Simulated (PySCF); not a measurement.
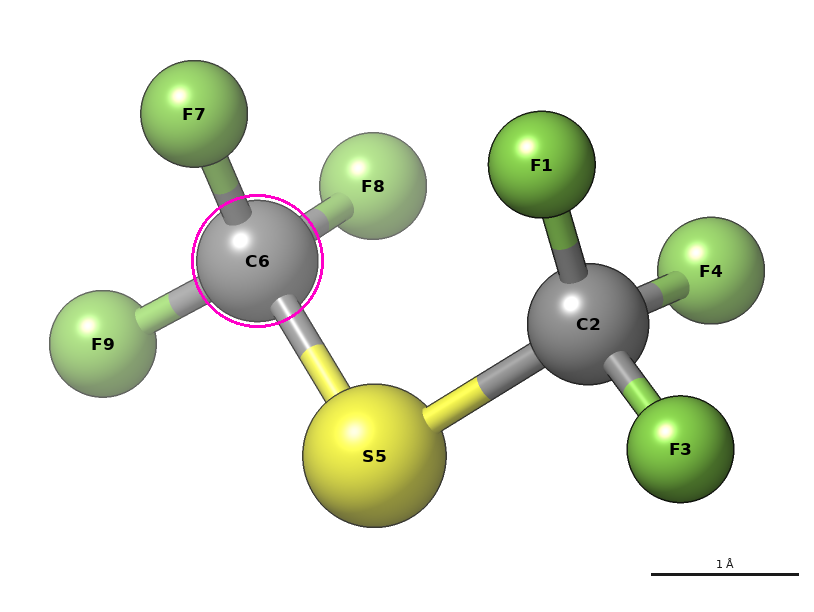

Orthographic view. Distant atoms are faded towards the background colour. The computed structure is the end point of a PBE0-D3(BJ)/def2-TZVP optimisation. No frequency run is at hand to confirm it as a minimum.

Q: Name the neighbours of the circled atom.

A: The circled atom is C6; it is bonded to S5, F7, F8, F9.

Q: Of C2 and F4, which is nearer the viewer?

A: C2; the bond to F4 points away from the viewer, so it looks shorter than its 1.33 Å.

Q: Which two atoms are farthest apart in space?

A: F3 and F9, 4.98 Å.

Q: What is the shortest path along bonds from the circled atom to F3?

A: C6–S5–C2–F3, 3 bonds; through space the two are 3.95 Å apart.

Run time: the PBE0-D3(BJ)/def2-TZVP geometry optimisation behind this (9 atoms in its input) needed 6.7 min of wall time on 2 threads of Intel Xeon at 2.5 GHz, with a peak memory of 1.4 GiB. The host was shared, so the time is rough.
